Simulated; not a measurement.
# Calculations on CH9FOSi2

## 1. Relaxation

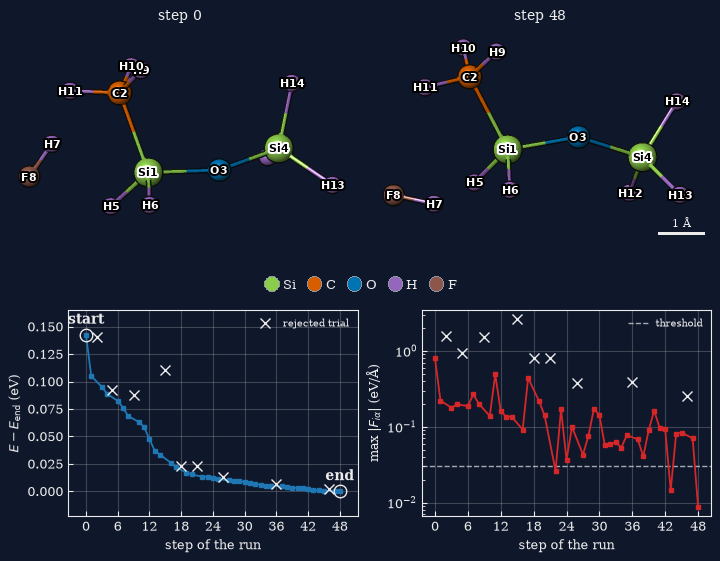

First and last geometry of a relaxation of CH$_{9}$FOSi$_{2}$, with the history of the run. The picture is a ball-and-stick view, seen at a tilt.

The run was meant to prepare an end point of a later path (reaction) calculation, from a guessed geometry; whether the relaxed structure still is that end point isn't judged here.

The calculation used an electronic-structure code, RKS B3LYP/def2-SVP. (no spin polarisation; force threshold 0.03 eV/Å; at most 50 steps)

Question: Read the history and describe the run.

Answer: It converged. Over 39 accepted moves (48 points after the start) the energy falls by 0.143 eV. The largest force component goes from 0.81 to 0.0087 eV/Å. The line search rejected the trial steps at points 2, 5, 9, 15, 18, 21, 26, 36 and more of the run, counted from 0. The forces were under the threshold at step 22 (counted from 0), but the run went on from there. The atom that moves furthest after the best rigid fit is H7 (1.41 Å). By element the largest moves are H 1.41 Å, O 0.74 Å, Si 0.54 Å, C 0.43 Å, F 0.42 Å. Near-neighbour distances that change, for instance: Si1–H6 1.487 → 1.507 Å, H7–F8 0.912 → 0.931 Å, Si1–C2 1.878 → 1.866 Å, O3–Si4 1.651 → 1.658 Å. Bond angles that change, for instance: Si1–O3–Si4 159.1° → 152.8°, Si1–C2–H11 112.6° → 108.5°, H5–Si1–H6 110.5° → 107.7°. Among other motions, groups turn about Si1–O3 by about 120°, O3–Si4 by about 100°. Cost: 2.5 min on 4 threads of Arm Neoverse N1 (shared host), peak memory 0.29 GiB.

```csv
step,"E − E(0), eV","largest force component, eV/Å",note
0,0.0000,0.8075,
1,-0.0375,0.2213,
2,-0.0017,1.5705,rejected
3,-0.0474,0.1786,
4,-0.0538,0.1969,
5,-0.0506,0.9323,rejected
6,-0.0602,0.1877,
7,-0.0663,0.2665,
8,-0.0741,0.2007,
9,-0.0552,1.5103,rejected
10,-0.0794,0.1385,
12,-0.0950,0.1605,
14,-0.1091,0.1352,
16,-0.1164,0.0917,
18,-0.1195,0.8191,rejected
20,-0.1272,0.1407,
22,-0.1293,0.0262,
24,-0.1306,0.0367,
26,-0.1298,0.3775,rejected
28,-0.1332,0.0758,
30,-0.1341,0.1413,
32,-0.1359,0.0595,
34,-0.1373,0.0530,
36,-0.1356,0.3886,rejected
38,-0.1391,0.0406,
40,-0.1395,0.1630,
42,-0.1405,0.0923,
44,-0.1417,0.0814,
46,-0.1405,0.2534,rejected
48,-0.1425,0.0087,
```

## 2. Relaxation

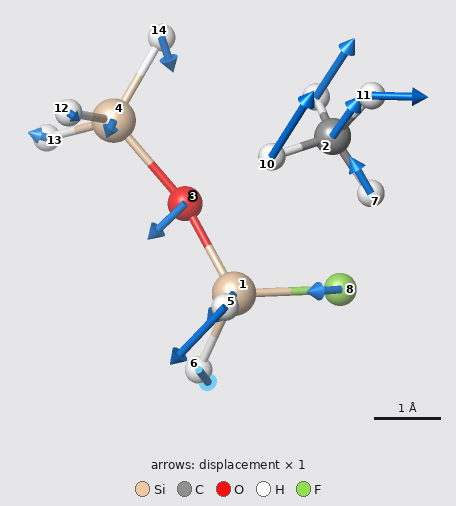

This is a relaxation of CH₉FOSi₂. The starting structure is drawn; blue arrows show the displacements, at their true length. The two geometries are superimposed by the best rigid fit.

The picture is a ball-and-stick view, seen at a tilt.

The run was meant to prepare an end point of a later path (reaction) calculation, from a guessed geometry; whether the relaxed structure still is that end point isn't judged here.

Level of theory: RKS B3LYP/def2-SVP. (no spin polarisation; force threshold 0.03 eV/Å; at most 50 steps)

Atoms of which element are displaced furthest, and by how much?

Hydrogen: up to 1.36 Å, against 0.84 Å for oxygen.

What happened in the run?

The largest move after the best rigid fit is that of an H atom, 1.36 Å. By element the largest moves are H 1.36 Å, O 0.84 Å, C 0.83 Å, Si 0.71 Å, F 0.65 Å. Near-neighbour distances that change, for instance: F–Si 1.653 → 1.628 Å, C–H 1.084 → 1.099 Å, C–H 1.106 → 1.100 Å, H–Si 1.486 → 1.480 Å. Bond angles that change, for instance: Si–O–Si 159.4° → 155.1°, H–Si–F 105.5° → 107.6°. Among other motions, groups turn about O–Si by about 95°, O–Si by about 60°. Over 25 accepted moves (28 points after the start) the energy falls by 4.70 kcal/mol. Largest force component: 0.89 eV/Å at the start, 0.022 eV/Å at the end. The line search rejected the trial steps at points 5, 17, 24 of the run, counted from 0. The forces were under the threshold at step 10 (counted from 0), but the run went on from there. The run took 90 s on 4 threads of Arm Neoverse N1, with other jobs on the host, peak memory 0.3 GiB.

## 3. Path

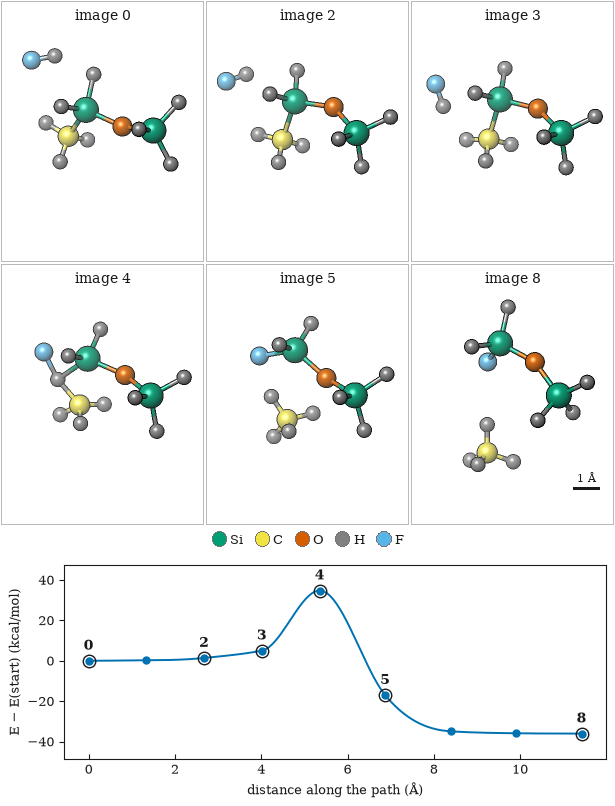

A search for the minimum-energy path of CH9FOSi2 by the nudged elastic band. Images are numbered from 0 (start) to 8 (end). A ball-and-stick model, seen from a free direction.

Theory: RKS B3LYP/def2-SVP. Settings: 7 movable images; climbing image; force threshold 0.05 eV/Å; iteration limit 60; starting path through a guess of the saddle point.

Question: Describe the mechanism and the energy profile.

Answer: Breaking: F–H (0.93 → 2.49 Å), C–Si (1.87 → 4.72 Å). Forming: C–H (3.19 → 1.10 Å), F–Si (3.14 → 1.63 Å). Forward barrier 34.8 kcal/mol, backward barrier 70.8 kcal/mol, with image 4 at the top; the reaction energy is −36.0 kcal/mol. The band converged in 35 iterations. The largest component of the band force went from 13 to 0.048 eV/Å. The climbing image converged on the top of the path. Its vibrational analysis gives one imaginary mode (980i cm⁻¹), as a transition state must have.

Cost: 10 min on 4 threads of Arm Neoverse N1, with other jobs on the host, peak memory 0.33 GiB.
